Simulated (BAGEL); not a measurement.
# SiPH5F+ (SMILES F[SiH2][PH3+]): PBE0/def2-SVPD (density fitting with qzvpp-jkfit)

Aim: the energy change on altering one bond length of SiPH5F+ at PBE0/def2-SVPD (density fitting with qzvpp-jkfit), from 2 runs. 

The calculation is run with BAGEL 1.2.2.

2 further runs of the same task are left out: 1 that didn't finish, 1 set aside as unsound or not needed.

### Step 1. The system as given

The species is SiPH5F+ (8 atoms), meant as a singlet with charge +1. SMILES: `F[SiH2][PH3+]`. Geometry: relaxed at GFN2-xTB.

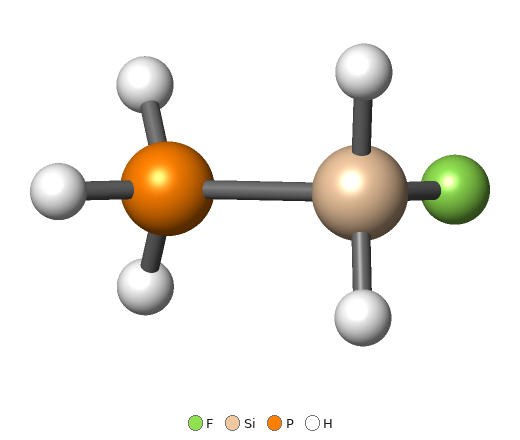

The structure, seen from a chosen angle (fluorine green, silicon light orange, phosphorus orange, hydrogen white).

### Step 2. A single-point energy at PBE0/def2-SVPD (density fitting with qzvpp-jkfit)

File input.json:

```json
{ "bagel": [

{
  "title": "molecule",
  "basis": "def2-svpd.json",
  "df_basis": "qzvpp-jkfit",
  "angstrom": true,
  "geometry": [
    { "atom": "F", "xyz": [      -1.676460,       1.335290,      -0.121770 ] },
    { "atom": "Si", "xyz": [      -0.534500,       0.647880,      -0.981780 ] },
    { "atom": "P", "xyz": [       0.511240,      -0.571550,       0.741360 ] },
    { "atom": "H", "xyz": [      -1.120430,      -0.364300,      -1.837800 ] },
    { "atom": "H", "xyz": [       0.444450,       1.642860,      -1.370230 ] },
    { "atom": "H", "xyz": [       1.041920,       0.144780,       1.792720 ] },
    { "atom": "H", "xyz": [       1.590120,      -1.337250,       0.363260 ] },
    { "atom": "H", "xyz": [      -0.256330,      -1.497690,       1.414240 ] }
  ]
},

{ "title": "ks", "xc_func": "pbe0", "charge": 1 },

{ "title": "print", "file": "orbitals.molden", "orbitals": true }

]}
```

The basis set def2-SVPD is read from a file made from the Basis Set Exchange's data (not shown).

Run with:

```console
BAGEL_NUM_THREADS=1 BAGEL input.json > input.out
```

Output:

```text
* using 1 threads per process

  ===============================================================
  ===============================================================

  *** Geometry ***

  { "atom" : "F", "xyz" : [     -3.168050,      2.523332,     -0.230112 ] },
  { "atom" : "Si", "xyz" : [     -1.010059,      1.224316,     -1.855295 ] },
  { "atom" : "P", "xyz" : [      0.966104,     -1.080073,      1.400967 ] },
  { "atom" : "H", "xyz" : [     -2.117306,     -0.688427,     -3.472939 ] },
  { "atom" : "H", "xyz" : [      0.839889,      3.104555,     -2.589359 ] },
  { "atom" : "H", "xyz" : [      1.968943,      0.273595,      3.387750 ] },
  { "atom" : "H", "xyz" : [      3.004891,     -2.527036,      0.686462 ] },
  { "atom" : "H", "xyz" : [     -0.484393,     -2.830224,      2.672526 ] },

  Number of auxiliary basis functions:      423

  Since a DF basis is specified, we compute 2- and 3-index integrals:
    o Being stored without compression. Storage requirement is 0.042 GB

  Number of basis functions:      111
  Number of electrons      :       43

    * METHOD: MOLECULE                             0.16

  *** Kohn-Sham DFT ***

    * Removing 12539 points whose weight is below 1.00e-10
    * Grid points: 106709

  === Nuclear Repulsion ===
   161.8529350609

       - DIIS with orbital gradients will be used.

  === KS iteration (pbe0 / def2-svpd.json) ===
      0       -712.67305506          0.08039256           0.42
      1       -700.62782178          0.10892228           0.41
      2       -689.80917854          0.16644855           0.41
      3       -724.86756927          0.07816361           0.41
      4       -731.16801751          0.05102092           0.40
      5       -732.70016773          0.01460913           0.40
      6       -732.80628906          0.00728601           0.39
      7       -732.83461984          0.00263828           0.40
      8       -732.83775388          0.00101544           0.39
      9       -732.83833218          0.00016238           0.39
     10       -732.83834922          0.00002473           0.40
     11       -732.83834953          0.00000262           0.40
     12       -732.83834954          0.00000061           0.38
     13       -732.83834954          0.00000022           0.38
     14       -732.83834954          0.00000006           0.38
     15       -732.83834954          0.00000005           0.39
     16       -732.83834954          0.00000001           0.38
    * SCF iteration converged.

    * Permanent dipole moment:
           (   -1.332224,     1.072237,    -0.152176) a.u.

    * METHOD: KS                                   7.23

    * METHOD: PRINT                                0.02

  ===============================================================
```

It took 7.8 s on 1 thread of Arm Neoverse V2, shared host; peak memory 0.53 GiB.

### Step 3. The distorted shape, same level

File job.json:

```json
{ "bagel": [

{
  "title": "molecule",
  "basis": "def2-svpd.json",
  "df_basis": "qzvpp-jkfit",
  "angstrom": "true",
  "geometry": [
    { "atom": "F", "xyz": [   -1.756058,    1.227846,   -0.279466 ] },
    { "atom": "Si", "xyz": [   -0.614098,    0.540436,   -1.139476 ] },
    { "atom": "P", "xyz": [    0.431642,   -0.678994,    0.583664 ] },
    { "atom": "H", "xyz": [   -1.200028,   -0.471744,   -1.995496 ] },
    { "atom": "H", "xyz": [    0.364852,    1.535416,   -1.527926 ] },
    { "atom": "H", "xyz": [    1.041920,    0.144780,    1.792720 ] },
    { "atom": "H", "xyz": [    1.510522,   -1.444694,    0.205564 ] },
    { "atom": "H", "xyz": [   -0.335928,   -1.605134,    1.256544 ] }
  ]
},
{ "title": "ks", "xc_func": "pbe0", "charge": 1 },
{ "title": "print", "file": "orbitals.molden", "orbitals": "true" }

]}
```

The basis set def2-SVPD is read from a file made from the Basis Set Exchange's data (not shown).

Run with:

```console
BAGEL_NUM_THREADS=1 BAGEL job.json > job.out
```

Output:

```text
* using 1 threads per process

  ===============================================================
  ===============================================================

  *** Geometry ***

  { "atom" : "F", "xyz" : [     -3.318469,      2.320293,     -0.528114 ] },
  { "atom" : "Si", "xyz" : [     -1.160477,      1.021276,     -2.153298 ] },
  { "atom" : "P", "xyz" : [      0.815685,     -1.283113,      1.102965 ] },
  { "atom" : "H", "xyz" : [     -2.267724,     -0.891467,     -3.770941 ] },
  { "atom" : "H", "xyz" : [      0.689470,      2.901516,     -2.887362 ] },
  { "atom" : "H", "xyz" : [      1.968943,      0.273595,      3.387750 ] },
  { "atom" : "H", "xyz" : [      2.854473,     -2.730076,      0.388460 ] },
  { "atom" : "H", "xyz" : [     -0.634812,     -3.033264,      2.374524 ] },

  Number of auxiliary basis functions:      423

  Since a DF basis is specified, we compute 2- and 3-index integrals:
    o Being stored without compression. Storage requirement is 0.042 GB

  Number of basis functions:      111
  Number of electrons      :       43

    * METHOD: MOLECULE                             0.16

  *** Kohn-Sham DFT ***

    * Removing 12345 points whose weight is below 1.00e-10
    * Grid points: 106903

  === Nuclear Repulsion ===
   160.9057670109

       - DIIS with orbital gradients will be used.

  === KS iteration (pbe0 / def2-svpd.json) ===
      0       -712.76164007          0.08017180           0.42
      1       -700.59230487          0.10708866           0.40
      2       -689.97041851          0.16538958           0.41
      3       -724.54786129          0.07774496           0.41
      4       -730.61196293          0.05910800           0.41
      5       -732.67472397          0.01547760           0.41
      6       -732.78941081          0.00806665           0.41
      7       -732.82464923          0.00297960           0.41
      8       -732.82909616          0.00090096           0.41
      9       -732.82953814          0.00021881           0.42
     10       -732.82956868          0.00003248           0.42
     11       -732.82956926          0.00000591           0.42
     12       -732.82956928          0.00000188           0.42
     13       -732.82956928          0.00000030           0.41
     14       -732.82956928          0.00000018           0.41
     15       -732.82956928          0.00000007           0.42
     16       -732.82956928          0.00000002           0.42
     17       -732.82956928          0.00000000           0.42
    * SCF iteration converged.

    * Permanent dipole moment:
           (   -1.353917,     1.055283,    -0.195612) a.u.

    * METHOD: KS                                   7.96

    * METHOD: PRINT                                0.02

  ===============================================================
```

Run time: 8.4 s. Hardware: 1 thread of Arm Neoverse V2, shared host; peak memory 0.53 GiB.

### Step 4. Summary of results

Level: PBE0/def2-SVPD (density fitting with qzvpp-jkfit).

| quantity | value |
| --- | --- |
| first shape: total energy | -732.83835 Eh |
| first shape: HOMO energy | -15.58 eV |
| first shape: LUMO energy | -6.40 eV |
| first shape: HOMO–LUMO gap | 9.18 eV |
| distorted shape: total energy | -732.82957 Eh |
| distorted shape: HOMO energy | -15.51 eV |
| distorted shape: LUMO energy | -6.63 eV |
| distorted shape: HOMO–LUMO gap | 8.88 eV |
| energy change with the P3–H6 bond stretched from 1.378 to 1.585 Å | 0.239 eV |

What this shows: With the P3–H6 bond stretched from 1.378 to 1.585 Å the energy rises by 0.24 eV (5.5 kcal/mol). The first shape isn't relaxed at this level, so the change isn't measured from a minimum.
